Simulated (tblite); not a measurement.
**Geometry relaxation of C5H7BO2Si**

The run: geometry relaxation of C5H7BO2Si, SMILES B[SiH2]Cc1cc(=O)c1=O. Method and program: GFN2-xTB geometry optimisation, gas phase (tblite 0.8.0).

It belongs to a series of runs on one base structure; here: SiH2 inserted into a B-C bond.

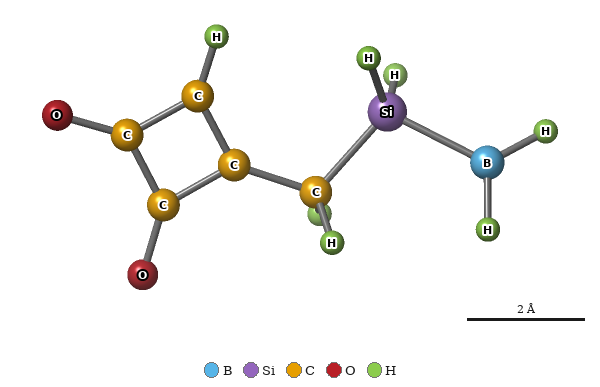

*The input geometry (ball-and-stick view, seen on its broad side).*

Bond lengths as drawn: B–H 1.17 to 1.20 Å, B–Si 1.97 Å, C–C 1.38 to 1.50 Å, C–H 1.09 to 1.13 Å, C–O 1.26 to 1.27 Å, C–Si 1.85 Å and H–Si 1.46 to 1.47 Å.

## The input
```
{"job": {"kind": "relax", "xc": "GFN2-xTB", "basis": "xTB"}, "charge": 0, "multiplicity": 1}
B      3.228900     0.381500     0.213300
Si     1.410600     0.422000    -0.531700
C      0.385300    -0.616300     0.609200
C     -1.068200    -0.253600     0.544300
C     -1.854800     0.659400    -0.132400
C     -2.962600     0.151000     0.524100
O     -4.194600     0.419900     0.510600
C     -2.176300    -0.761100     1.221500
O     -2.360200    -1.680200     2.079900
H      3.395500    -0.008100     1.334700
H      4.149800     0.560100    -0.488600
H      1.468800    -0.252800    -1.824000
H      0.957600     1.816400    -0.587300
H      0.508700    -1.683300     0.272100
H      0.780600    -0.588700     1.647700
H     -1.676900     1.442800    -0.869800
```

The first line tells a small driver script what to run in tblite; the rest is the geometry in Å.

Machine: 1 CPU thread, shared host.

Run as:
```bash
OMP_NUM_THREADS=1 python <driver script> task.json out
```

## Log
```
step      E/eV     max force
  0    -685.83856    9.822
  1    -685.26005   15.547
  2    -686.83427    2.003
  3    -686.90467    0.936
  4    -686.95501    0.880
  5    -686.98438    0.947
  6    -687.02720    0.796
  7    -687.04648    0.477
  8    -687.06230    0.551
  9    -687.07768    0.309
 10    -687.08392    0.237
 11    -687.09027    0.264
 12    -687.09446    0.269
 13    -687.09731    0.140
 14    -687.09896    0.100
 15    -687.10043    0.131
 16    -687.10188    0.124
 17    -687.10332    0.095
 18    -687.10446    0.084
 19    -687.10526    0.105
 20    -687.10594    0.097
 21    -687.10668    0.085
 22    -687.10757    0.086
 23    -687.10868    0.114
 24    -687.10988    0.139
 25    -687.11084    0.096
 26    -687.11137    0.053
 27    -687.11164    0.047
 28    -687.11185    0.044
 29    -687.11215    0.048
 30    -687.11259    0.069
 31    -687.11313    0.067
 32    -687.11365    0.054
 33    -687.11409    0.048
 34    -687.11452    0.062
 35    -687.11504    0.080
 36    -687.11567    0.070
 37    -687.11641    0.078
 38    -687.11735    0.091
 39    -687.11859    0.101
 40    -687.12001    0.133
 41    -687.12111    0.104
 42    -687.12166    0.048
 43    -687.12198    0.050
 44    -687.12238    0.064
 45    -687.12304    0.074
 46    -687.12398    0.087
 47    -687.12497    0.078
 48    -687.12577    0.080
 49    -687.12640    0.077
 50    -687.12705    0.080
 51    -687.12781    0.071
 52    -687.12849    0.075
 53    -687.12892    0.048
 54    -687.12919    0.049
 55    -687.12947    0.046
 56    -687.12985    0.062
 57    -687.13030    0.085
 58    -687.13080    0.067
 59    -687.13136    0.067
 60    -687.13191    0.055
 61    -687.13237    0.048
 62    -687.13279    0.051
 63    -687.13312    0.040
 64    -687.13344    0.046
 65    -687.13376    0.043
 66    -687.13408    0.040
 67    -687.13437    0.038
 68    -687.13465    0.036
 69    -687.13493    0.038
 70    -687.13519    0.035
 71    -687.13543    0.036
 72    -687.13569    0.040
 73    -687.13603    0.052
 74    -687.13644    0.064
 75    -687.13684    0.057
 76    -687.13724    0.048
 77    -687.13769    0.063
 78    -687.13834    0.077
 79    -687.13934    0.106
 80    -687.14060    0.107
 81    -687.14206    0.131
 82    -687.14375    0.103
 83    -687.14343    0.493
 84    -687.14633    0.079
 85    -687.14756    0.082
 86    -687.14798    0.464
 87    -687.15150    0.150
 88    -687.15302    0.097
 89    -687.14693    0.843
 90    -687.15655    0.068
 91    -687.15809    0.094
 92    -687.15877    0.347
 93    -687.16158    0.127
 94    -687.16264    0.121
 95    -687.16832    0.258
 96    -687.17309    0.177
 97    -687.17851    0.321
 98    -687.18623    0.200
 99    -687.18866    0.529
100    -687.19234    0.150
101    -687.19453    0.179
102    -687.19729    0.239
103    -687.19852    0.327
104    -687.19949    0.228
105    -687.20151    0.353
106    -687.20416    0.216
107    -687.20637    0.324
108    -687.20936    0.355
109    -687.21324    0.204
110    -687.21810    0.188
111    -687.22291    0.210
112    -687.22877    0.208
113    -687.23573    0.180
114    -687.23726    0.510
115    -687.24155    0.132
116    -687.24397    0.141
117    -687.24594    0.151
118    -687.24857    0.142
119    -687.25234    0.224
120    -687.25749    0.249
121    -687.26013    0.230
122    -687.26719    0.148
123    -687.27006    0.134
124    -687.27285    0.110
125    -687.27408    0.090
126    -687.27581    0.086
127    -687.27704    0.085
128    -687.27837    0.087
129    -687.27981    0.109
130    -687.28157    0.112
131    -687.28362    0.113
132    -687.28610    0.178
133    -687.28865    0.127
134    -687.29146    0.210
135    -687.29429    0.131
136    -687.29772    0.135
137    -687.30009    0.109
138    -687.30283    0.173
139    -687.30453    0.133
140    -687.30607    0.135
141    -687.30708    0.070
142    -687.30758    0.068
143    -687.30780    0.033
144    -687.30795    0.034
145    -687.30812    0.041
146    -687.30831    0.034
147    -687.30848    0.032
148    -687.30868    0.051
149    -687.30894    0.084
150    -687.30939    0.114
151    -687.31020    0.131
152    -687.31158    0.111
153    -687.31336    0.120
154    -687.31516    0.118
155    -687.31741    0.154
156    -687.31880    0.136
157    -687.32030    0.100
158    -687.31936    0.209
159    -687.32198    0.088
160    -687.32262    0.068
161    -687.32428    0.061
162    -687.32523    0.074
163    -687.32630    0.070
164    -687.32702    0.056
165    -687.32758    0.062
166    -687.32805    0.070
167    -687.32844    0.049
168    -687.32871    0.099
169    -687.32898    0.056
170    -687.32927    0.034
171    -687.32945    0.040
172    -687.32971    0.042
173    -687.32992    0.056
174    -687.33016    0.070
175    -687.33043    0.058
176    -687.33066    0.052
177    -687.33078    0.041
178    -687.33087    0.036
179    -687.33095    0.033
180    -687.33105    0.040
181    -687.33118    0.038
182    -687.33134    0.041
183    -687.33150    0.034
184    -687.33168    0.038
185    -687.33189    0.039
186    -687.33213    0.036
187    -687.33233    0.028
188    -687.33245    0.022
189    -687.33250    0.016
190    -687.33252    0.012
191    -687.33254    0.009
```

## Trajectory as extended XYZ (Å, eV, eV/Å), 7 of the 192 frames kept, from step=0 to step=191
```
16
Properties=species:S:1:pos:R:3:forces:R:3 step=0 energy=-685.83856
B     3.2289    0.3815    0.2133    0.1480  -0.4370   0.3990
Si    1.4106    0.4220   -0.5317    1.8750   0.8990  -0.3360
C     0.3853   -0.6163    0.6092   -1.2330  -0.8630   0.2250
C    -1.0682   -0.2536    0.5443    4.2280   0.6350  -1.1790
C    -1.8548    0.6594   -0.1324    3.0520   1.0660  -1.5860
C    -2.9626    0.1510    0.5241   -9.4380   2.6620  -0.5610
O    -4.1946    0.4199    0.5106    3.0820  -0.6020  -0.0790
C    -2.1763   -0.7611    1.2215   -0.7010  -6.8870   6.2600
O    -2.3602   -1.6802    2.0799    0.6460   2.8450  -2.6200
H     3.3955   -0.0081    1.3347    0.1230   0.3440  -0.6130
H     4.1498    0.5601   -0.4886    0.0040   0.0650   0.2600
H     1.4688   -0.2528   -1.8240   -0.3900   0.0490  -0.3590
H     0.9576    1.8164   -0.5873   -0.3220  -0.0180  -0.1750
H     0.5087   -1.6833    0.2721   -0.3750   0.7300   0.5140
H     0.7806   -0.5887    1.6477   -0.6420  -0.0660  -0.5000
H    -1.6769    1.4428   -0.8698   -0.0560  -0.4230   0.3510
16
Properties=species:S:1:pos:R:3:forces:R:3 step=32 energy=-687.11365
B     3.3707    0.3409    0.1898    0.0180  -0.0190  -0.0030
Si    1.5508    0.3937   -0.5251   -0.0240   0.0280  -0.0110
C     0.3447   -0.6300    0.5734    0.0390  -0.0130   0.0320
C    -1.0770   -0.2828    0.5210    0.0150  -0.0240  -0.0130
C    -1.8597    0.6077   -0.1464    0.0050  -0.0120   0.0140
C    -3.1082    0.1758    0.5206   -0.0290   0.0140  -0.0180
O    -4.2643    0.4795    0.4846   -0.0130   0.0210  -0.0180
C    -2.2381   -0.8434    1.2897    0.0000  -0.0030   0.0100
O    -2.3849   -1.6912    2.1203    0.0020   0.0280  -0.0300
H     3.5897    0.0876    1.3093    0.0100  -0.0090   0.0240
H     4.2916    0.6094   -0.4752    0.0180   0.0000  -0.0340
H     1.3284   -0.1116   -1.8932   -0.0090   0.0230   0.0170
H     1.0268    1.7747   -0.5260   -0.0280  -0.0010   0.0000
H     0.4278   -1.6960    0.3412    0.0000  -0.0120  -0.0190
H     0.6382   -0.5625    1.6249    0.0270   0.0030   0.0470
H    -1.6444    1.3572   -0.8854   -0.0300  -0.0230   0.0020
16
Properties=species:S:1:pos:R:3:forces:R:3 step=64 energy=-687.13344
B     3.4002    0.3067    0.0891    0.0090  -0.0160  -0.0130
Si    1.5099    0.4936   -0.3762    0.0180   0.0010   0.0340
C     0.3587   -0.6336    0.6840    0.0000   0.0040  -0.0160
C    -1.0685   -0.3267    0.5527   -0.0030   0.0050  -0.0280
C    -1.8147    0.4693   -0.2603   -0.0260  -0.0020  -0.0200
C    -3.0910    0.1571    0.4165    0.0140   0.0310   0.0310
O    -4.2253    0.5288    0.3445   -0.0250  -0.0240  -0.0160
C    -2.2738   -0.8080    1.3070    0.0130  -0.0040  -0.0090
O    -2.4805   -1.6201    2.1591   -0.0050  -0.0020   0.0320
H     3.7621    0.0647    1.1742   -0.0010  -0.0040  -0.0070
H     4.2266    0.4834   -0.7184    0.0070  -0.0090   0.0180
H     1.1245    0.2015   -1.7702   -0.0020  -0.0170   0.0020
H     1.0274    1.8688   -0.1381   -0.0210   0.0190   0.0200
H     0.4924   -1.6830    0.4037    0.0130   0.0050  -0.0030
H     0.6106   -0.5941    1.7479    0.0160   0.0060  -0.0210
H    -1.5662    1.1006   -1.0922   -0.0080   0.0060  -0.0040
16
Properties=species:S:1:pos:R:3:forces:R:3 step=96 energy=-687.17309
B     3.3922    0.1271    0.0191   -0.0380  -0.0100  -0.0270
Si    1.5396    0.7599   -0.1258    0.0160   0.0610  -0.0220
C     0.3564   -0.5706    0.6457    0.0110   0.0010   0.0130
C    -1.0697   -0.2942    0.5010   -0.0260   0.0530  -0.0320
C    -1.8847    0.2311   -0.4598    0.0190  -0.0130   0.0160
C    -3.1267   -0.0321    0.2914   -0.0620  -0.0860   0.0270
O    -4.3037    0.0269    0.0759    0.0920   0.0450   0.0290
C    -2.2187   -0.5581    1.4302   -0.0240  -0.0180   0.0730
O    -2.3338   -0.9777    2.5457    0.0190   0.0990  -0.1450
H     3.8629   -0.2450    1.0252   -0.0480   0.0410  -0.0390
H     4.0778    0.0888   -0.9293    0.0000   0.0070   0.0580
H     1.0235    0.9784   -1.4930    0.0060  -0.0500   0.0240
H     1.2373    2.0380    0.5523   -0.0010  -0.0960   0.0340
H     0.5695   -1.5279    0.1616    0.0170   0.0530  -0.0350
H     0.5726   -0.7051    1.7073    0.0120  -0.0490   0.0010
H    -1.7020    0.6694   -1.4239    0.0070  -0.0370   0.0260
16
Properties=species:S:1:pos:R:3:forces:R:3 step=127 energy=-687.27704
B     3.1614    0.1376   -0.1521    0.0560   0.0220   0.0220
Si    1.4930    0.9750    0.4231   -0.0280   0.0010  -0.0420
C     0.4225   -0.6711    0.5477   -0.0030  -0.0380  -0.0020
C    -0.9806   -0.4038    0.3572    0.0070  -0.0090   0.0520
C    -1.8397   -0.3085   -0.7043   -0.0310   0.0240  -0.0340
C    -3.0240   -0.0587    0.1304    0.0100   0.0040   0.0130
O    -4.2038    0.0655   -0.0429    0.0260   0.0070   0.0020
C    -2.0654   -0.0954    1.3418    0.0350   0.0320  -0.0110
O    -2.1040    0.0731    2.5255   -0.0390   0.0130   0.0260
H     3.9860   -0.2285    0.5936   -0.0410   0.0280  -0.0130
H     3.3145   -0.1269   -1.2810    0.0460   0.0050  -0.0120
H     0.7942    1.8555   -0.5302   -0.0170  -0.0210   0.0120
H     1.3361    1.6233    1.7303    0.0080   0.0180   0.0060
H     0.8023   -1.3716   -0.1925   -0.0080  -0.0130  -0.0670
H     0.6049   -1.0636    1.5436   -0.0210  -0.0580   0.0590
H    -1.7050   -0.3931   -1.7666   -0.0010  -0.0160  -0.0120
16
Properties=species:S:1:pos:R:3:forces:R:3 step=159 energy=-687.32198
B     3.2893    0.2196    0.0732    0.0250   0.0030  -0.0480
Si    1.4361    0.8246    0.2608    0.0270   0.0050   0.0750
C     0.3762   -0.8246    0.3361   -0.0200   0.0010  -0.0540
C    -1.0201   -0.4601    0.3238   -0.0290  -0.0180   0.0020
C    -1.9797   -0.3224   -0.6443    0.0230  -0.0170   0.0450
C    -3.0401    0.0586    0.2991    0.0590   0.0040   0.0080
O    -4.2187    0.2693    0.2488   -0.0240   0.0090  -0.0010
C    -1.9533    0.0092    1.3960   -0.0040   0.0230   0.0360
O    -1.8427    0.2956    2.5530    0.0200  -0.0280  -0.0170
H     3.9467   -0.0713    0.9952   -0.0290   0.0070   0.0030
H     3.7857    0.1027   -0.9807   -0.0180   0.0050   0.0360
H     0.8450    1.5977   -0.8456   -0.0080  -0.0080  -0.0360
H     1.0496    1.5534    1.4775    0.0160   0.0100  -0.0120
H     0.6241   -1.4546   -0.5150    0.0440  -0.0010  -0.0520
H     0.6548   -1.3332    1.2545   -0.0530   0.0090   0.0700
H    -1.9605   -0.4555   -1.7088   -0.0290  -0.0040  -0.0560
16
Properties=species:S:1:pos:R:3:forces:R:3 step=191 energy=-687.33254
B     3.2946    0.2410    0.2495   -0.0020   0.0000  -0.0050
Si    1.4231    0.7888    0.0846    0.0060   0.0020   0.0030
C     0.3616   -0.8567    0.2098    0.0010   0.0030  -0.0020
C    -1.0281   -0.4773    0.2818   -0.0010  -0.0070  -0.0020
C    -2.0604   -0.3022   -0.6009   -0.0030   0.0000   0.0010
C    -3.0172    0.1281    0.4292   -0.0030  -0.0040   0.0000
O    -4.1755    0.4339    0.4711    0.0010   0.0040   0.0000
C    -1.8577   -0.0168    1.4388    0.0010   0.0010  -0.0070
O    -1.6540    0.1731    2.6029   -0.0020   0.0020   0.0090
H     3.7458   -0.0735    1.2805    0.0050  -0.0040   0.0040
H     4.0076    0.1966   -0.6753    0.0000   0.0010   0.0010
H     0.9702    1.3889   -1.1848   -0.0070  -0.0020   0.0000
H     0.8907    1.6712    1.1326    0.0000   0.0080  -0.0010
H     0.5724   -1.4827   -0.6551    0.0040   0.0000   0.0000
H     0.6669   -1.3651    1.1217   -0.0010  -0.0060   0.0010
H    -2.1477   -0.4384   -1.6630    0.0000   0.0010  -0.0020
```

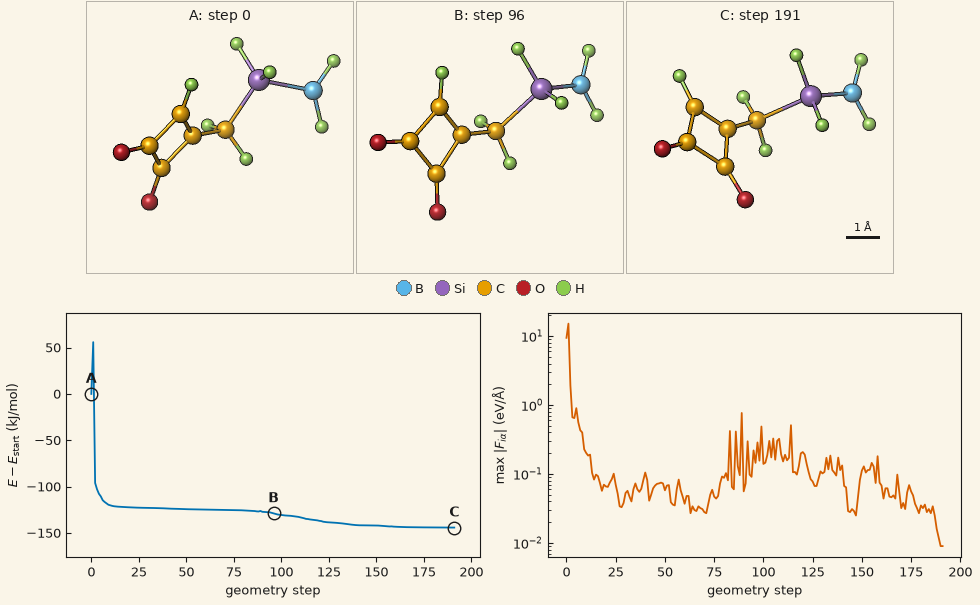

*Frames of the relaxation (ball-and-stick view, seen at a tilt) above the curves, on which the letters mark them (steps are counted from 0).*

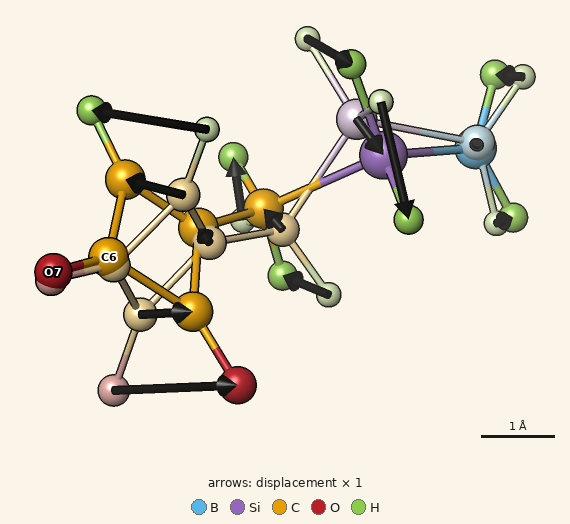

*Start (faint) and end (solid) with the displacements as black arrows, at true length (ball-and-stick view, seen at a tilt). The two geometries are laid on each other by the best rigid fit.*

The energy falls by 144.1 kJ/mol in 191 geometry steps. Largest force component: 9.4 eV/Å at the start, 0.009 eV/Å at the end. The atom that moves furthest after the best rigid fit is O9 (2.14 Å). By element the largest moves are O 2.14 Å, H 2.13 Å, C 1.10 Å, Si 0.69 Å, B 0.20 Å. Among the contacts that change: C6–C8 1.392 → 1.544 Å, Si2–C3 1.852 → 1.962 Å, C4–C8 1.394 → 1.496 Å, C5–C6 1.384 → 1.470 Å. Among the angles that change: B1–Si2–H12 106.8° → 118.7°, H12–Si2–H13 114.7° → 105.0°, B1–Si2–H13 108.6° → 117.0°. (Atoms are counted from 1 in the order of the input.)

## Summary

| quantity | value |
| --- | --- |
| outcome | converged |
| total energy | −687.3325 eV |
| wall time | 2.5 s |
| peak memory | 0.18 GiB |

Hardware: one thread of Arm Neoverse N1. The machine was shared with other jobs.
